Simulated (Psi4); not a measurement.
**SnNH₄Cl: single-point calculation**

System: SnNH₄Cl, SMILES [NH2][SnH2][Cl].
Method: wB97X-V/def2-SVP, RKS, core potentials def2 (Psi4 1.11).

A bond length was changed on purpose from its optimised value.

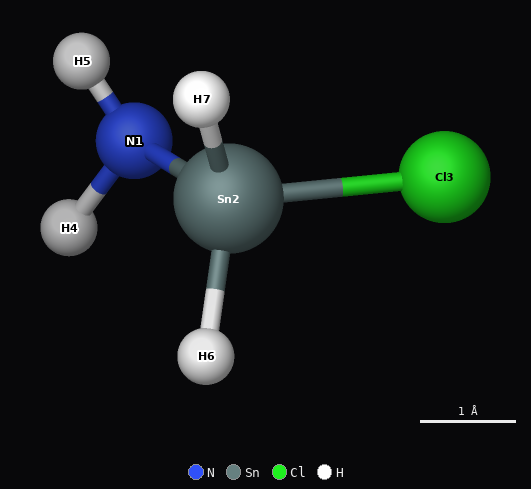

Figure 1. The structure (ball-and-stick view, seen at a tilt; atoms are numbered from 1 in the order of the input). Sticks mark near contacts. Bond lengths as drawn: Cl–Sn 2.34 Å, H–N 1.01 to 1.31 Å, H–Sn 1.70 Å and N–Sn 2.00 Å.

Input (clh4nsn.py):
```python
import psi4

psi4.set_memory(2200000000)
psi4.set_num_threads(1)
psi4.core.set_output_file('output.dat', False)

m = psi4.geometry("""
0 1
N     -0.723573    -0.171790    -0.915816
Sn     0.811527    -0.110290     0.368484
Cl     1.095627    -2.285190     1.170384
H     -1.803500     0.485500    -0.566500
H     -0.507173     0.013510    -1.883616
H      0.422027     0.825110     1.733984
H      2.261627     0.265110    -0.436316
symmetry c1
""")

psi4.set_options({
    'basis': 'def2-SVP',
    'puream': True,
    'e_convergence': 1e-09,
    'd_convergence': 1e-08,
    'scf_type': 'pk',
    'dft_radial_points': 99,
    'dft_spherical_points': 590,
})

e, wfn = psi4.energy('wb97x-v', molecule=m, return_wfn=True)
print(f'wb97x-v energy: {e:.10f} Eh')
```

Hardware: 1 thread of Intel Xeon (Granite Rapids), 64 GiB of memory available, shared host.

Run as:
```bash
python clh4nsn.py
```

What the program printed:
```
=> Loading Basis Set <=

    Name: DEF2-SVP
    Role: ORBITAL
    Keyword: BASIS

    !!!  WARNING: ECP capability is in beta. Please check occupations closely.  !!!

         ---------------------------------------------------------
                                   SCF
                              RKS Reference
                        1 Threads,   2098 MiB Core
         ---------------------------------------------------------

  ==> Geometry <==

    Molecular point group: c1
    Full point group: C1

    Geometry (in Angstrom), charge = 0, multiplicity = 1:

       Center              X                  Y                   Z               Mass
    ------------   -----------------  -----------------  -----------------  -----------------
         N           -1.451487372574     0.371503576321    -1.327158339087    14.003074004430
         SN           0.083612627426     0.433003576321    -0.042858339087   119.902201630000
         CL           0.367712627426    -1.741896423679     0.759041660913    34.968852682000
         H           -2.531414372574     1.028793576321    -0.977842339087     1.007825032230
         H           -1.235087372574     0.556803576321    -2.294958339087     1.007825032230
         H           -0.305887372574     1.368403576321     1.322641660913     1.007825032230
         H            1.533712627426     0.808403576321    -0.847658339087     1.007825032230

  Running in c1 symmetry.

  Rotational constants: A =      0.30258  B =      0.09155  C =      0.07404 [cm^-1]
  Rotational constants: A =   9071.24103  B =   2744.74806  C =   2219.66288 [MHz]
  Nuclear repulsion =  185.551511792678667

  Charge       = 0
  Multiplicity = 1
  Electrons    = 50
  Nalpha       = 25
  Nbeta        = 25

  ==> Algorithm <==

  SCF Algorithm Type is PK.
  DIIS enabled.
  MOM disabled.
  Fractional occupation disabled.
  Guess Type is SAD.
  Energy threshold   = 1.00e-09
  Density threshold  = 1.00e-08
  Integral threshold = 1.00e-12

  ==> Primary Basis <==

  Basis Set: DEF2-SVP
    Blend: DEF2-SVP
    Number of shells: 36
    Number of basis functions: 78
    Number of Cartesian functions: 82
    Spherical Harmonics?: true
    Max angular momentum: 2

  Core potential: DEF2-SVP
    Number of shells: 4
    Number of ECP primitives: 18
    Number of ECP core electrons: 28
    Max angular momentum: 3

  ==> DFT Potential <==

   => LibXC <=

    Version 7.1.2

   => Composite Functional: WB97X-V <=

    wB97X-V Hyb-GGA Exchange-Correlation Functional

    Deriv               =              1
    GGA                 =           TRUE
    Meta                =          FALSE

    Exchange Hybrid     =           TRUE
    MP2 Hybrid          =          FALSE

   => Exchange-Correlation Functionals <=

    1.0000   wB97X-V range-separated functional

   => Exact (HF) Exchange <=

    0.8330            HF,LR [omega = 0.3000]
    0.1670               HF

   => LibXC Density Thresholds  <==

    XC_HYB_GGA_XC_WB97X_V:  1.00E-14

   => VV10 Non-Local Parameters <=

    VV10 B              =     6.0000E+00
    VV10 C              =     1.0000E-02

   => Molecular Quadrature <=

    Radial Scheme          =       TREUTLER
    Pruning Scheme         =           NONE
    Nuclear Scheme         =       TREUTLER

    Blocking Scheme        =         OCTREE
    BS radius alpha        =              1
    Pruning alpha          =              1
    Radial Points          =             99
    Spherical Points       =            590
    Total Points           =         388035
    Total Blocks           =           2821
    Max Points             =            256
    Max Functions          =             77
    Weights Tolerance      =       1.00E-15

  ==> Integral Setup <==

  Using in-core PK algorithm.
   Calculation information:
      Number of atoms:                   7
      Number of AO shells:              36
      Number of primitives:             73
      Number of atomic orbitals:        82
      Number of basis functions:        78

      Integral cutoff                 1.00e-12
      Number of threads:                 1

  Performing in-core PK
  Using 14243463 doubles for integral storage.
  We computed 200298 shell quartets total.
  Whereas there are 222111 unique shell quartets.

  Computing range-separated integrals for PK
  We computed 200298 wK shell quartets total.
  Whereas there are 222111 wK unique shell quartets.

  ==> DiskJK: Disk-Based J/K Matrices <==

    J tasked:                  Yes
    K tasked:                  Yes
    wK tasked:                 Yes
    Omega:               3.000E-01
    Memory [MiB]:              895
    Schwarz Cutoff:          1E-12

  Cached 100.0% of DFT collocation blocks in 0.662 [GiB].

  Minimum eigenvalue in the overlap matrix is 2.1144545424E-02.
  Reciprocal condition number of the overlap matrix is 4.8455926903E-03.
    Using symmetric orthogonalization.

  ==> Pre-Iterations <==

  SCF Guess: Superposition of Atomic Densities via on-the-fly atomic UHF (no occupation information).

   -------------------------
    Irrep   Nso     Nmo
   -------------------------
     A         78      78
   -------------------------
    Total      78      78
   -------------------------

  ==> Iterations <==

                        Total Energy        Delta E     RMS |[F,P]|

   @RKS iter SAD:  -729.36537101432850   -7.29365e+02   0.00000e+00
   @RKS iter   1:  -731.14238640634414   -1.77702e+00   8.29607e-03 ADIIS/DIIS
   @RKS iter   2:  -731.11533563297985    2.70508e-02   8.82321e-03 ADIIS/DIIS
   @RKS iter   3:  -731.34232563883882   -2.26990e-01   6.81988e-04 ADIIS/DIIS
   @RKS iter   4:  -731.34375863996831   -1.43300e-03   1.64993e-04 ADIIS/DIIS
   @RKS iter   5:  -731.34387550697102   -1.16867e-04   4.45866e-05 DIIS
   @RKS iter   6:  -731.34388752108123   -1.20141e-05   1.41540e-05 DIIS
   @RKS iter   7:  -731.34388895323514   -1.43215e-06   4.26865e-06 DIIS
   @RKS iter   8:  -731.34388922148230   -2.68247e-07   1.37828e-06 DIIS
   @RKS iter   9:  -731.34388925518317   -3.37009e-08   3.45753e-07 DIIS
   @RKS iter  10:  -731.34388925720839   -2.02522e-09   9.75881e-08 DIIS
   @RKS iter  11:  -731.34388925735152   -1.43132e-10   2.55931e-08 DIIS
   @RKS iter  12:  -731.34388925736368   -1.21645e-11   6.41364e-09 DIIS
  Energy and wave function converged.

  ==> Post-Iterations <==

   Electrons on quadrature grid:
      Ntotal   =   49.9999994631 ; deviation = -5.369e-07

    Orbital Energies [Eh]
    ---------------------

    Doubly Occupied:

       1A   -101.456793     2A    -14.429015     3A     -9.520955
       4A     -7.280750     5A     -7.274083     6A     -7.274008
       7A     -5.236348     8A     -3.586310     9A     -3.582969
      10A     -3.582085    11A     -1.175960    12A     -1.172085
      13A     -1.169131    14A     -1.165740    15A     -1.164862
      16A     -0.925944    17A     -0.900498    18A     -0.636055
      19A     -0.551963    20A     -0.476128    21A     -0.454347
      22A     -0.447987    23A     -0.396632    24A     -0.391402
      25A     -0.358045

    Virtual:

      26A      0.060747    27A      0.077319    28A      0.103389
      29A      0.137662    30A      0.162495    31A      0.195634
      32A      0.261001    33A      0.295047    34A      0.297944
      35A      0.358979    36A      0.399546    37A      0.444735
      38A      0.524847    39A      0.538574    40A      0.592109
      41A      0.640680    42A      0.723184    43A      0.747620
      44A      0.798068    45A      0.824769    46A      0.908495
      47A      0.928308    48A      0.931608    49A      0.943301
      50A      0.951260    51A      0.988743    52A      1.015266
      53A      1.026932    54A      1.081520    55A      1.107656
      56A      1.139600    57A      1.375639    58A      1.410884
      59A      1.570460    60A      1.581628    61A      1.625601
      62A      1.660851    63A      1.715965    64A      1.746423
      65A      1.854249    66A      1.889292    67A      1.933333
      68A      2.040337    69A      2.240244    70A      2.499950
      71A      2.658886    72A      2.673121    73A      2.952523
      74A      3.371769    75A     15.022454    76A     15.100260
      77A     15.508336    78A     52.067482

    Final Occupation by Irrep:
              A
    DOCC [    25 ]
    NA   [    25 ]
    NB   [    25 ]

  @RKS Final Energy:  -731.34388925736368

   => Energetics <=

    Nuclear Repulsion Energy =            185.5515117926786672
    One-Electron Energy =               -1458.5444947226803833
    Two-Electron Energy =                 580.8073451250135122
    DFT Exchange-Correlation Energy =     -39.3547198441485762
    Empirical Dispersion Energy =           0.0000000000000000
    VV10 Nonlocal Energy =                  0.1964683917731512
    Total Energy =                       -731.3438892573636849

Computation Completed

Properties will be evaluated at   0.000000,   0.000000,   0.000000 [a0]

Properties computed using the SCF density matrix

 Multipole Moments:

 ------------------------------------------------------------------------------------
     Multipole            Electronic (a.u.)      Nuclear  (a.u.)        Total (a.u.)
 ------------------------------------------------------------------------------------

 L = 1.  Multiply by 2.5417464519 to convert [e a0] to [Debye]
 Dipole X            :          8.4883257           -8.7087946           -0.2204688
 Dipole Y            :         27.3231441          -25.9331485            1.3899956
 Dipole Z            :         -0.2640149           -0.2401860           -0.5042009
 Magnitude           :                                                    1.4949625

 ------------------------------------------------------------------------------------

	total time  =         68 seconds =       1.13 minutes
```

Standard output:
```
wb97x-v energy: -731.3438892574 Eh
```

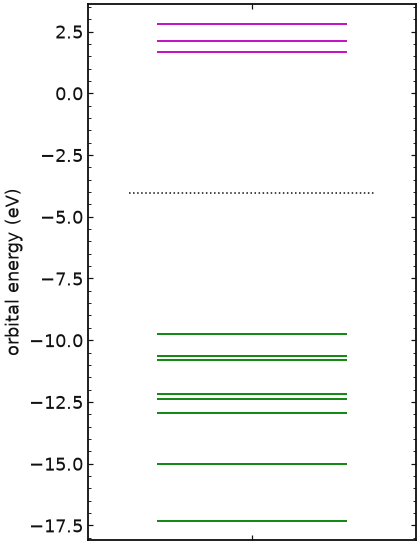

Figure 2. Orbital energies near the frontier; the dotted line parts filled from empty levels, and levels within 0.02 eV of each other stand side by side. Highest filled −9.74 eV, lowest empty 1.65 eV, 11.39 eV apart.

Key numbers:

```csv
quantity,value
outcome,converged
total energy,−731.343889 hartree
basis functions,78
HOMO,−9.74 eV
LUMO,1.65 eV
dipole moment,3.80 D
wall time,69 s
peak memory,1 GiB
```
